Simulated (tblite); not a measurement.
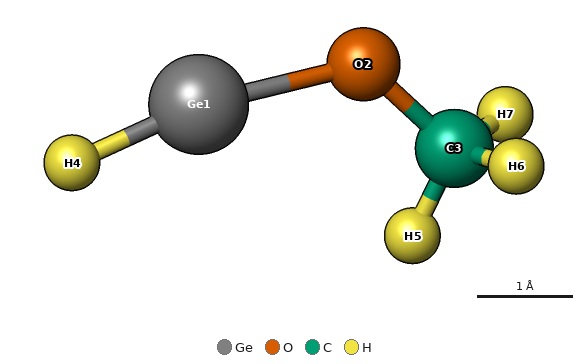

The input geometry (ball-and-stick view, seen at a tilt; atoms are numbered from 1 in the order of the input). Sticks mark near contacts.

# CH₄GeO: geometry relaxation

System: CH₄GeO, SMILES C[O][GeH].
Method: GFN2-xTB geometry optimisation, gas phase (tblite 0.8.0).

The input:
```
{"job": {"kind": "relax", "xc": "GFN2-xTB", "basis": "xTB"}, "charge": 0, "multiplicity": 1}
Ge    -2.311548    -0.795046     0.106195
O     -0.497995    -1.136240    -0.144633
C      0.283269    -0.622019    -1.130978
H     -3.755278    -0.337289     0.088234
H     -0.175612     0.228410    -1.547943
H      0.388759    -1.322758    -1.901018
H      1.213238    -0.360515    -0.769353
```

The first line tells a small driver script what to run in tblite; the rest is the geometry in Å.

Machine: 1 CPU thread, shared host.

Command:
```bash
OMP_NUM_THREADS=1 python <driver script> task.json out
```

The program's output:
```
step      E/eV     max force
  0    -274.85031    4.967
  1    -275.57727    4.065
  2    -276.42564    2.678
  3    -276.78557    1.426
  4    -276.87101    0.923
  5    -276.94926    1.097
  6    -277.02508    1.127
  7    -277.12533    0.967
  8    -277.21418    0.947
  9    -277.25704    0.730
 10    -277.30949    0.585
 11    -277.34682    0.597
 12    -277.37777    0.565
 13    -277.39442    0.346
 14    -277.40172    0.219
 15    -277.40498    0.197
 16    -277.40702    0.119
 17    -277.40844    0.122
 18    -277.41037    0.191
 19    -277.41466    0.330
 20    -277.42394    0.528
 21    -277.43874    0.621
 22    -277.45809    0.705
 23    -277.48476    0.583
 24    -277.49903    0.336
 25    -277.50491    0.264
 26    -277.51103    0.296
 27    -277.51547    0.198
 28    -277.51736    0.075
 29    -277.51761    0.053
 30    -277.51777    0.040
 31    -277.51791    0.041
 32    -277.51804    0.037
 33    -277.51815    0.035
 34    -277.51827    0.045
 35    -277.51845    0.055
 36    -277.51874    0.053
 37    -277.51909    0.049
 38    -277.51934    0.034
 39    -277.51945    0.027
 40    -277.51952    0.027
 41    -277.51960    0.030
 42    -277.51977    0.041
 43    -277.52003    0.050
 44    -277.52042    0.070
 45    -277.52091    0.085
 46    -277.52156    0.088
 47    -277.52242    0.094
 48    -277.52336    0.092
 49    -277.52396    0.051
 50    -277.52414    0.028
 51    -277.52419    0.020
 52    -277.52422    0.013
 53    -277.52424    0.014
 54    -277.52425    0.004
```

Trajectory as extended XYZ (Å, eV, eV/Å), 28 frames, from step=0 to step=54:
```
7
Properties=species:S:1:pos:R:3:forces:R:3 step=0 energy=-274.85031
Ge   -2.3115   -0.7950    0.1062    2.3300  -3.1170   3.0870
O    -0.4980   -1.1362   -0.1446   -0.4150   0.4680  -0.4510
C     0.2833   -0.6220   -1.1310    0.1060  -0.4430  -0.1410
H    -3.7553   -0.3373    0.0882   -4.0670   2.2230  -1.2250
H    -0.1756    0.2284   -1.5479   -0.5900   1.5410  -0.7540
H     0.3888   -1.3228   -1.9010    0.3830  -1.2850  -1.3630
H     1.2132   -0.3605   -0.7694    2.2550   0.6130   0.8480
7
Properties=species:S:1:pos:R:3:forces:R:3 step=2 energy=-276.42564
Ge   -2.2305   -0.9355    0.2552    0.0030  -1.6420   2.1160
O    -0.5274   -1.1138   -0.1634   -0.3840   0.5840  -0.6080
C     0.3088   -0.6196   -1.1532    0.1880   0.3770  -0.5890
H    -3.9092   -0.2429    0.0288   -0.5500   0.8020  -0.8030
H    -0.1875    0.2772   -1.5742    0.5520  -0.1490  -0.1330
H     0.4056   -1.3683   -1.9493    0.2460   0.1350   0.0880
H     1.2849   -0.3424   -0.7433   -0.0540  -0.1080  -0.0720
7
Properties=species:S:1:pos:R:3:forces:R:3 step=4 energy=-276.87101
Ge   -2.1954   -1.0739    0.4199   -0.5320  -0.3100   0.6280
O    -0.5603   -1.0771   -0.1991   -0.4510   0.2630  -0.1750
C     0.3276   -0.6023   -1.1865   -0.1020   0.1700  -0.0670
H    -4.0003   -0.1656   -0.0336    0.8970  -0.1600  -0.1430
H    -0.1650    0.2948   -1.5962    0.6290  -0.1620  -0.2560
H     0.4261   -1.3811   -1.9673    0.1810   0.4520   0.3100
H     1.3122   -0.3402   -0.7368   -0.6220  -0.2530  -0.2970
7
Properties=species:S:1:pos:R:3:forces:R:3 step=6 energy=-277.02508
Ge   -2.2178   -1.1440    0.5207   -0.1330   0.1930  -0.1730
O    -0.6081   -1.0444   -0.2238   -0.6420   0.0660   0.1560
C     0.3173   -0.5905   -1.1961   -0.4200  -0.0910   0.2470
H    -3.9641   -0.1524   -0.0641    1.0500  -0.3970   0.0990
H    -0.1128    0.2982   -1.6291    0.1300   0.3900  -0.4270
H     0.4473   -1.3559   -1.9551    0.0250  -0.1130  -0.1290
H     1.2829   -0.3564   -0.7519   -0.0110  -0.0490   0.2270
7
Properties=species:S:1:pos:R:3:forces:R:3 step=8 energy=-277.21418
Ge   -2.2817   -1.1691    0.5820    0.4050   0.0610  -0.2270
O    -0.7075   -1.0042   -0.2388   -0.3000   0.1150  -0.0600
C     0.2588   -0.5826   -1.1819   -0.1770   0.0960  -0.1310
H    -3.7820   -0.1995   -0.0744    0.5140  -0.1220  -0.0420
H    -0.0359    0.3192   -1.6958   -0.3830   0.3830  -0.1240
H     0.4674   -1.3237   -1.9366   -0.3880  -0.6490  -0.2960
H     1.2257   -0.3855   -0.7540    0.3280   0.1170   0.8810
7
Properties=species:S:1:pos:R:3:forces:R:3 step=10 energy=-277.30949
Ge   -2.2913   -1.1694    0.5887    0.3430  -0.1900   0.1110
O    -0.7670   -0.9775   -0.2532    0.2820   0.2330  -0.4560
C     0.2282   -0.5724   -1.1845    0.3560   0.0920  -0.2200
H    -3.6520   -0.2345   -0.0800    0.1860   0.1190  -0.2220
H    -0.0238    0.3457   -1.7299   -0.2720  -0.1320   0.2250
H     0.4472   -1.3425   -1.9376   -0.4780  -0.1180   0.1890
H     1.2035   -0.3948   -0.7031   -0.4180  -0.0040   0.3730
7
Properties=species:S:1:pos:R:3:forces:R:3 step=12 energy=-277.37777
Ge   -2.2671   -1.1890    0.6064    0.2990  -0.1400   0.0550
O    -0.7995   -0.9418   -0.2921    0.2080   0.0580  -0.1880
C     0.2234   -0.5599   -1.1990    0.1340  -0.0080   0.0130
H    -3.5474   -0.2487   -0.1021    0.0470   0.1500  -0.2030
H    -0.0342    0.3634   -1.7447    0.0160  -0.3180   0.2320
H     0.4017   -1.3698   -1.9318   -0.1820   0.2910   0.3070
H     1.1679   -0.3996   -0.6361   -0.5210  -0.0330  -0.2160
7
Properties=species:S:1:pos:R:3:forces:R:3 step=14 energy=-277.40172
Ge   -2.2409   -1.2046    0.6165    0.1730  -0.0140  -0.0630
O    -0.8067   -0.9267   -0.3124   -0.0770  -0.1000   0.1460
C     0.2222   -0.5561   -1.2026   -0.1970  -0.0220   0.0920
H    -3.5062   -0.2460   -0.1210    0.0690   0.0690  -0.1040
H    -0.0368    0.3584   -1.7420    0.0240  -0.0430   0.0300
H     0.3780   -1.3685   -1.9183    0.0280   0.0770   0.0190
H     1.1353   -0.4019   -0.6198   -0.0200   0.0330  -0.1210
7
Properties=species:S:1:pos:R:3:forces:R:3 step=16 energy=-277.40702
Ge   -2.2303   -1.2099    0.6187   -0.0240  -0.0140   0.0130
O    -0.8142   -0.9271   -0.3105    0.0240  -0.0800   0.0850
C     0.2104   -0.5562   -1.1981   -0.0710  -0.0250   0.0430
H    -3.4860   -0.2433   -0.1315    0.0690   0.0480  -0.0750
H    -0.0336    0.3553   -1.7417   -0.0890   0.0710  -0.0060
H     0.3747   -1.3625   -1.9130    0.0030  -0.0480  -0.0600
H     1.1239   -0.4019   -0.6233    0.0880   0.0480  -0.0010
7
Properties=species:S:1:pos:R:3:forces:R:3 step=18 energy=-277.41037
Ge   -2.2254   -1.2118    0.6176   -0.1710  -0.0210   0.0810
O    -0.8120   -0.9362   -0.3011    0.1200  -0.0510   0.0160
C     0.2017   -0.5581   -1.1930    0.1390   0.0280  -0.0770
H    -3.4756   -0.2366   -0.1426    0.0840   0.0310  -0.0580
H    -0.0413    0.3564   -1.7384   -0.1220  -0.0090   0.0510
H     0.3728   -1.3618   -1.9141   -0.0390   0.0030   0.0040
H     1.1246   -0.3973   -0.6280   -0.0100   0.0200  -0.0170
7
Properties=species:S:1:pos:R:3:forces:R:3 step=20 energy=-277.42394
Ge   -2.2234   -1.2152    0.6122   -0.3800  -0.0090   0.1510
O    -0.7789   -0.9870   -0.2545    0.2580   0.0320  -0.1090
C     0.1828   -0.5644   -1.1801    0.4400   0.1530  -0.2490
H    -3.4269   -0.2037   -0.1954    0.1350  -0.0150  -0.0190
H    -0.0979    0.3583   -1.7120   -0.1240  -0.2730   0.1850
H     0.3576   -1.3606   -1.9196   -0.0800   0.1810   0.1480
H     1.1316   -0.3727   -0.6500   -0.2500  -0.0680  -0.1060
7
Properties=species:S:1:pos:R:3:forces:R:3 step=22 energy=-277.45809
Ge   -2.2322   -1.2229    0.6029   -0.3410   0.0720   0.0460
O    -0.6985   -1.1008   -0.1539    0.2360   0.2560  -0.2890
C     0.1410   -0.5711   -1.1553    0.4090   0.1750  -0.1760
H    -3.2392   -0.1340   -0.3358    0.1720  -0.0870   0.0560
H    -0.2451    0.3515   -1.6430   -0.0550  -0.6060   0.3560
H     0.3018   -1.3503   -1.9211   -0.0350   0.3400   0.1950
H     1.1171   -0.3179   -0.6934   -0.3860  -0.1510  -0.1890
7
Properties=species:S:1:pos:R:3:forces:R:3 step=24 energy=-277.49903
Ge   -2.2498   -1.2119    0.5785    0.0830  -0.0060  -0.0110
O    -0.6355   -1.1702   -0.0940   -0.2120   0.2500  -0.0740
C     0.1083   -0.5712   -1.1364   -0.0850  -0.0970   0.1170
H    -3.0275   -0.0993   -0.4442    0.0580   0.0090  -0.0170
H    -0.3667    0.3180   -1.5735   -0.1100  -0.2510   0.1940
H     0.2430   -1.3278   -1.9090    0.1320   0.0820  -0.1450
H     1.0731   -0.2831   -0.7208    0.1340   0.0120  -0.0640
7
Properties=species:S:1:pos:R:3:forces:R:3 step=26 energy=-277.51103
Ge   -2.2544   -1.2074    0.5627    0.1760   0.0440  -0.0870
O    -0.6017   -1.2118   -0.0478   -0.2120   0.1870  -0.0900
C     0.0792   -0.5796   -1.1140   -0.0290  -0.1200   0.2030
H    -2.8827   -0.0674   -0.5267    0.0150  -0.0310   0.0420
H    -0.4627    0.2805   -1.5109   -0.1260  -0.0040   0.0930
H     0.2130   -1.3049   -1.9109    0.0980  -0.1000  -0.1750
H     1.0542   -0.2548   -0.7519    0.0780   0.0250   0.0140
7
Properties=species:S:1:pos:R:3:forces:R:3 step=28 energy=-277.51736
Ge   -2.2473   -1.2055    0.5606   -0.0030   0.0220   0.0080
O    -0.6155   -1.1952   -0.0574   -0.0230  -0.0240   0.0210
C     0.0849   -0.5835   -1.1126   -0.0090  -0.0050  -0.0470
H    -2.9001   -0.0720   -0.5151    0.0000   0.0000   0.0100
H    -0.4605    0.2752   -1.5079   -0.0460   0.0430   0.0110
H     0.2221   -1.3068   -1.9183    0.0670  -0.0290  -0.0190
H     1.0612   -0.2578   -0.7489    0.0140  -0.0070   0.0140
7
Properties=species:S:1:pos:R:3:forces:R:3 step=30 energy=-277.51777
Ge   -2.2485   -1.2045    0.5619    0.0030   0.0160   0.0120
O    -0.6176   -1.1942   -0.0582    0.0130  -0.0090  -0.0330
C     0.0861   -0.5837   -1.1147   -0.0060   0.0050  -0.0090
H    -2.9063   -0.0727   -0.5116    0.0010   0.0040   0.0040
H    -0.4600    0.2772   -1.5084   -0.0090  -0.0070   0.0110
H     0.2275   -1.3084   -1.9200    0.0360   0.0030   0.0130
H     1.0637   -0.2590   -0.7484   -0.0380  -0.0140   0.0010
7
Properties=species:S:1:pos:R:3:forces:R:3 step=32 energy=-277.51804
Ge   -2.2487   -1.2025    0.5636    0.0150   0.0120   0.0070
O    -0.6188   -1.1946   -0.0606    0.0040  -0.0260  -0.0260
C     0.0856   -0.5838   -1.1166   -0.0070  -0.0020   0.0160
H    -2.9066   -0.0727   -0.5103   -0.0020   0.0100   0.0020
H    -0.4621    0.2775   -1.5072    0.0060  -0.0180  -0.0130
H     0.2335   -1.3090   -1.9205    0.0040   0.0130   0.0050
H     1.0619   -0.2604   -0.7479   -0.0190   0.0110   0.0100
7
Properties=species:S:1:pos:R:3:forces:R:3 step=34 energy=-277.51827
Ge   -2.2463   -1.1999    0.5646    0.0010   0.0090   0.0070
O    -0.6179   -1.1994   -0.0628   -0.0190  -0.0320  -0.0020
C     0.0833   -0.5841   -1.1168    0.0070  -0.0120   0.0100
H    -2.9018   -0.0704   -0.5124    0.0010   0.0070   0.0080
H    -0.4669    0.2761   -1.5053    0.0020  -0.0180  -0.0260
H     0.2370   -1.3083   -1.9199   -0.0090   0.0090  -0.0190
H     1.0575   -0.2595   -0.7469    0.0170   0.0350   0.0220
7
Properties=species:S:1:pos:R:3:forces:R:3 step=36 energy=-277.51874
Ge   -2.2421   -1.1937    0.5680   -0.0290  -0.0020   0.0090
O    -0.6185   -1.2115   -0.0685   -0.0280  -0.0140   0.0210
C     0.0803   -0.5857   -1.1165    0.0340  -0.0140  -0.0180
H    -2.8943   -0.0657   -0.5144    0.0080   0.0070   0.0160
H    -0.4743    0.2716   -1.5055   -0.0060  -0.0210  -0.0180
H     0.2434   -1.3061   -1.9206   -0.0050   0.0040  -0.0340
H     1.0503   -0.2544   -0.7420    0.0260   0.0400   0.0240
7
Properties=species:S:1:pos:R:3:forces:R:3 step=38 energy=-277.51934
Ge   -2.2402   -1.1845    0.5759   -0.0250  -0.0210  -0.0040
O    -0.6245   -1.2258   -0.0800    0.0000   0.0160   0.0200
C     0.0804   -0.5888   -1.1179    0.0240  -0.0040  -0.0240
H    -2.8922   -0.0609   -0.5095    0.0070   0.0180   0.0180
H    -0.4791    0.2640   -1.5110   -0.0050  -0.0180  -0.0050
H     0.2570   -1.3030   -1.9249    0.0090  -0.0030  -0.0120
H     1.0434   -0.2464   -0.7320   -0.0090   0.0120   0.0080
7
Properties=species:S:1:pos:R:3:forces:R:3 step=40 energy=-277.51952
Ge   -2.2424   -1.1846    0.5775    0.0020  -0.0200  -0.0180
O    -0.6269   -1.2249   -0.0820    0.0130   0.0110   0.0040
C     0.0827   -0.5895   -1.1194   -0.0110   0.0000   0.0020
H    -2.8960   -0.0603   -0.5050    0.0030   0.0220   0.0150
H    -0.4773    0.2620   -1.5138   -0.0020  -0.0060  -0.0100
H     0.2610   -1.3029   -1.9270    0.0120  -0.0090   0.0070
H     1.0438   -0.2452   -0.7298   -0.0170   0.0010   0.0000
7
Properties=species:S:1:pos:R:3:forces:R:3 step=42 energy=-277.51977
Ge   -2.2442   -1.1873    0.5766    0.0220  -0.0110  -0.0280
O    -0.6271   -1.2238   -0.0823    0.0020  -0.0060  -0.0140
C     0.0838   -0.5905   -1.1210   -0.0310   0.0020   0.0270
H    -2.8975   -0.0558   -0.4998    0.0030   0.0160   0.0150
H    -0.4777    0.2586   -1.5170   -0.0060   0.0080  -0.0200
H     0.2659   -1.3038   -1.9283    0.0080  -0.0120   0.0290
H     1.0416   -0.2428   -0.7277    0.0010   0.0030  -0.0090
7
Properties=species:S:1:pos:R:3:forces:R:3 step=44 energy=-277.52042
Ge   -2.2441   -1.1912    0.5730    0.0180  -0.0030  -0.0280
O    -0.6274   -1.2335   -0.0874   -0.0320  -0.0290  -0.0410
C     0.0814   -0.5946   -1.1236   -0.0150   0.0160   0.0340
H    -2.8881   -0.0361   -0.4871    0.0110   0.0030   0.0200
H    -0.4884    0.2449   -1.5275   -0.0190   0.0140  -0.0210
H     0.2846   -1.3053   -1.9292   -0.0020  -0.0120   0.0690
H     1.0267   -0.2297   -0.7177    0.0400   0.0100  -0.0340
7
Properties=species:S:1:pos:R:3:forces:R:3 step=46 energy=-277.52156
Ge   -2.2421   -1.1953    0.5657   -0.0310  -0.0090   0.0020
O    -0.6314   -1.2585   -0.1019   -0.0520  -0.0250  -0.0540
C     0.0744   -0.6007   -1.1258    0.0510   0.0340  -0.0110
H    -2.8624    0.0002   -0.4642    0.0160  -0.0040   0.0190
H    -0.5112    0.2199   -1.5486   -0.0220  -0.0090   0.0110
H     0.3194   -1.3077   -1.9241   -0.0110  -0.0050   0.0880
H     0.9981   -0.2034   -0.7006    0.0490   0.0170  -0.0540
7
Properties=species:S:1:pos:R:3:forces:R:3 step=48 energy=-277.52336
Ge   -2.2456   -1.2050    0.5548   -0.0610  -0.0160   0.0280
O    -0.6448   -1.2852   -0.1282   -0.0210   0.0050  -0.0280
C     0.0699   -0.6048   -1.1296    0.0700   0.0210  -0.0550
H    -2.8384    0.0444   -0.4222    0.0080   0.0010   0.0060
H    -0.5315    0.1891   -1.5831    0.0020  -0.0270   0.0480
H     0.3674   -1.3128   -1.9078   -0.0060  -0.0070   0.0340
H     0.9678   -0.1711   -0.6834    0.0090   0.0230  -0.0330
7
Properties=species:S:1:pos:R:3:forces:R:3 step=50 energy=-277.52414
Ge   -2.2534   -1.2140    0.5495   -0.0100  -0.0030   0.0020
O    -0.6537   -1.2883   -0.1414    0.0000   0.0020  -0.0010
C     0.0736   -0.6052   -1.1338    0.0090  -0.0050  -0.0100
H    -2.8405    0.0617   -0.3954   -0.0010   0.0020   0.0000
H    -0.5326    0.1764   -1.5999    0.0150   0.0020   0.0230
H     0.3902   -1.3174   -1.8987   -0.0010  -0.0190  -0.0090
H     0.9613   -0.1587   -0.6798   -0.0120   0.0220  -0.0060
7
Properties=species:S:1:pos:R:3:forces:R:3 step=52 energy=-277.52422
Ge   -2.2549   -1.2157    0.5482    0.0060   0.0030  -0.0050
O    -0.6529   -1.2865   -0.1402   -0.0020  -0.0030  -0.0030
C     0.0749   -0.6054   -1.1343   -0.0060  -0.0080   0.0060
H    -2.8427    0.0623   -0.3944    0.0010  -0.0020   0.0010
H    -0.5316    0.1764   -1.5984    0.0100   0.0080   0.0050
H     0.3896   -1.3190   -1.8991   -0.0020  -0.0070   0.0010
H     0.9624   -0.1575   -0.6813   -0.0070   0.0100  -0.0060
7
Properties=species:S:1:pos:R:3:forces:R:3 step=54 energy=-277.52425
Ge   -2.2546   -1.2156    0.5480    0.0020   0.0010  -0.0010
O    -0.6521   -1.2858   -0.1387   -0.0010  -0.0010  -0.0020
C     0.0748   -0.6054   -1.1338   -0.0020  -0.0030   0.0020
H    -2.8424    0.0605   -0.3969    0.0010  -0.0010   0.0010
H    -0.5306    0.1784   -1.5960    0.0010   0.0020  -0.0010
H     0.3865   -1.3197   -1.8993    0.0000   0.0010   0.0030
H     0.9633   -0.1578   -0.6829   -0.0010   0.0010  -0.0020
```

Key numbers:

```json
{"quantity": "outcome", "value": "converged"}
{"quantity": "total energy", "value": "−277.5242 eV"}
{"quantity": "peak memory", "value": "0.18 GiB"}
```

The GFN2-xTB geometry optimisation behind this (7 atoms in its input) took 0.46 s on one thread of Arm Neoverse V1. The machine was shared, so the time is rough.
